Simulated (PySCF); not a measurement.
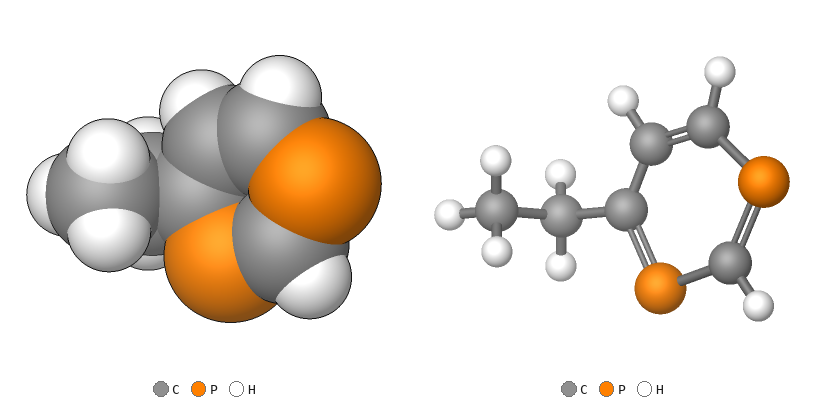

Both panels show the same species.

The computed structure is the end point of a GFN2-xTB optimisation. No frequency run is at hand to confirm it as a minimum.

**Give the formula.**

C6H8P2, 16 atoms: 6 carbon, 8 hydrogen and 2 phosphorus.

**Count the bonded pairs by element.**

8 C–H, 4 C–C, 4 C–P.

**What is its SMILES?**

CCc1ccpcp1

**Give the symmetry (Schoenflies symbol).**

C1.

**Does it have rings?**

Independent rings (smallest set): 1 of 6 members, 1 of them aromatic.

More results for the same structure follow; atom numbers are the same in all pictures, views and colours differ.

### Shape

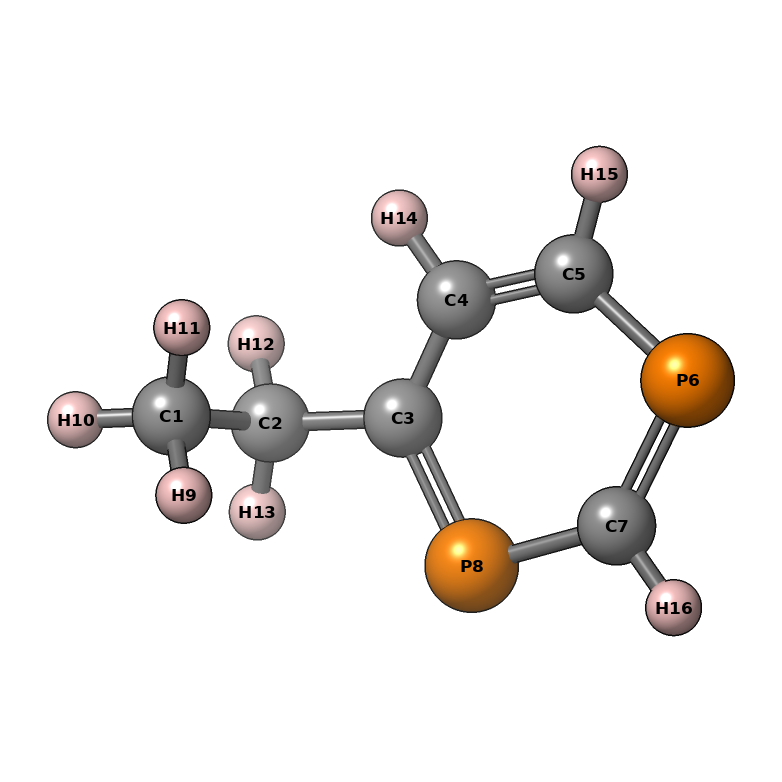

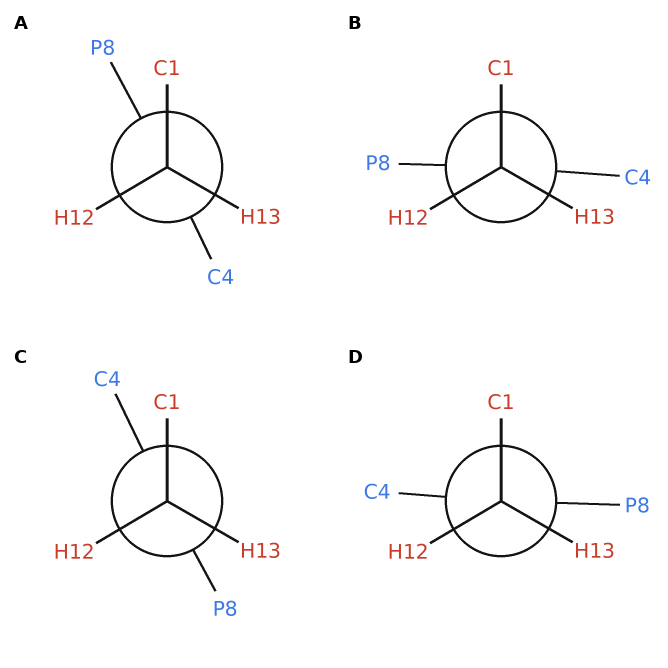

Atoms fade into the background with distance from the viewer. Bonds that would overlap in a projection are set slightly apart. No frequency run is at hand to confirm it as a minimum.

**Which Newman projection shows the view along C2–C3, with C2 in front?**

D. The torsion angle C1–C2–C3–P8 is 92°, about perpendicular.

### NMR shielding

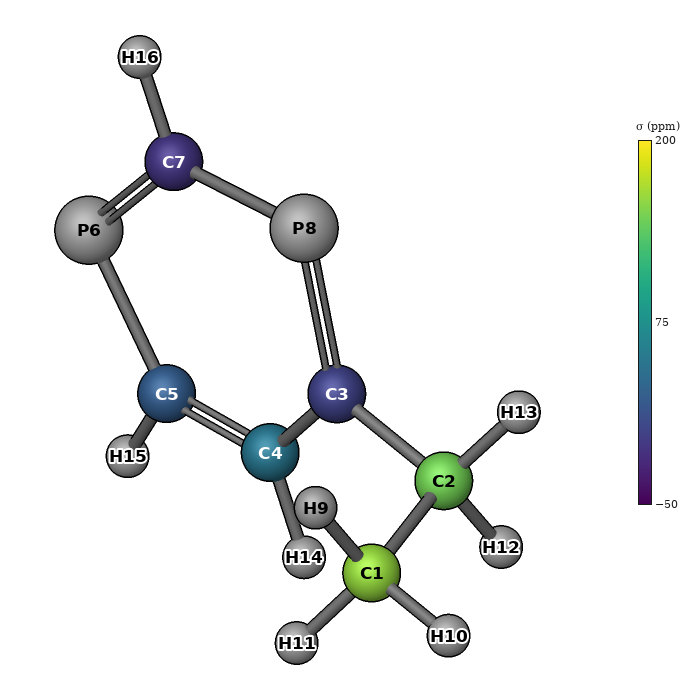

Atoms are coloured by their isotropic NMR shieldings (C only, the others grey). No frequency run is at hand to confirm it as a minimum. Method: GIAO PBE0/pcSseg-1 NMR shielding, non-relativistic, gas phase (PySCF 2.14.0).

**Which C atom is the most shielded (lowest chemical shift)?**

C1 (160.6 ppm).

**Which C atom is the least shielded (highest chemical shift)?**

C7 (−10.1 ppm).

**How wide is the range of C shifts?**

170.7 ppm.

Give the isotropic NMR shieldings of the C atoms atom by atom.

```csv
atom,σ (ppm)
C1,160.6
C2,146.4
C3,0.2
C4,48.4
C5,24.1
C7,−10.1
```

### Ring current

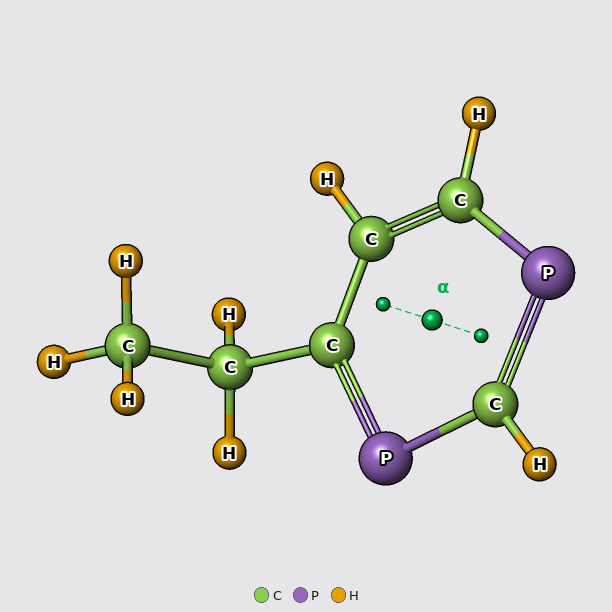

The small points mark where nucleus-independent chemical shifts (NICS) were computed: at the centre of each lettered ring and 1 Å above and below it. No frequency run is at hand to confirm it as a minimum. Properties computed with GIAO PBE0/pcSseg-1 NMR shielding, non-relativistic, gas phase (PySCF 2.14.0).

Give NICS(0), NICS(1) and the out-of-plane component NICS(1)zz for each ring (means of the two sides).

| ring | members | NICS(0) | NICS(1) | NICS(1)zz |
| --- | --- | --- | --- | --- |
| α | C4P2 | −6.6 | −10.0 | −24.8 |

Values in ppm.

**What do the values say about the ring currents?**

Ring α: diatropic, as in an aromatic ring. NICS is one index among several.

### Electronic properties

No frequency run is at hand to confirm it as a minimum. Properties computed with PBE0/def2-SVPD, gas phase (PySCF 2.14.0). Excitations: vertical, linear response.

Predict the main results.

- dipole moment: 1.93 D
- HOMO energy (Kohn–Sham orbital): −7.03 eV
- LUMO energy (Kohn–Sham orbital): −1.95 eV
- HOMO–LUMO gap: 5.08 eV
- mean static polarisability: 120.6 bohr³
- lowest vertical singlet excitation: 4.10 eV
- its oscillator strength: 0.013
- brightest of the 6 lowest singlets: 4.60 eV
- its oscillator strength: 0.11

### Charges

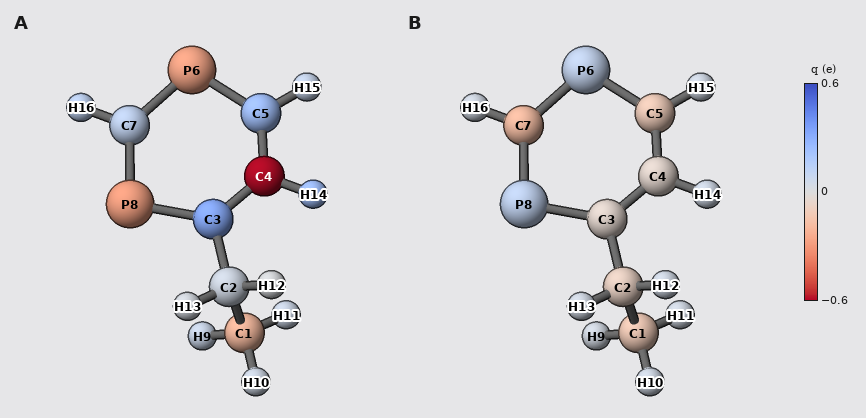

Atomic charges of one calculation by 2 schemes, on one colour scale. No frequency run is at hand to confirm it as a minimum. Computed with PBE0/pcSseg-1 (PySCF 2.14.0).

**The schemes are ESP-fitted, Hirshfeld. Which panel shows which?**

A ESP-fitted, B Hirshfeld.

List the charges (e), one line for each set of equivalent atoms.

```csv
atom,ESP-fitted,Hirshfeld
C1,−0.18,−0.12
C2,0.05,−0.07
C3,0.30,−0.04
C4,−0.59,−0.04
C5,0.22,−0.10
P6,−0.26,0.10
C7,0.10,−0.17
P8,−0.27,0.10
H9,0.07,0.04
H10,0.05,0.04
H11,0.06,0.04
H12,0.01,0.04
H13,0.03,0.04
H14,0.22,0.05
H15,0.08,0.05
H16,0.11,0.04
```

The geometry is semi-empirical. Around P such bond lengths and angles can be off by a tenth of an ångström or more and by several degrees, and values that hang on the shape move with them.

Wall time of the runs with 16 atoms in the input: PBE0/pcSseg-1 NMR shielding, 36 s; TDDFT PBE0/def2-SVPD, 48 s. They ran on one thread of Arm Neoverse V1. This isn't a like-for-like benchmark. The hosts were shared with other jobs, which can slow a run.
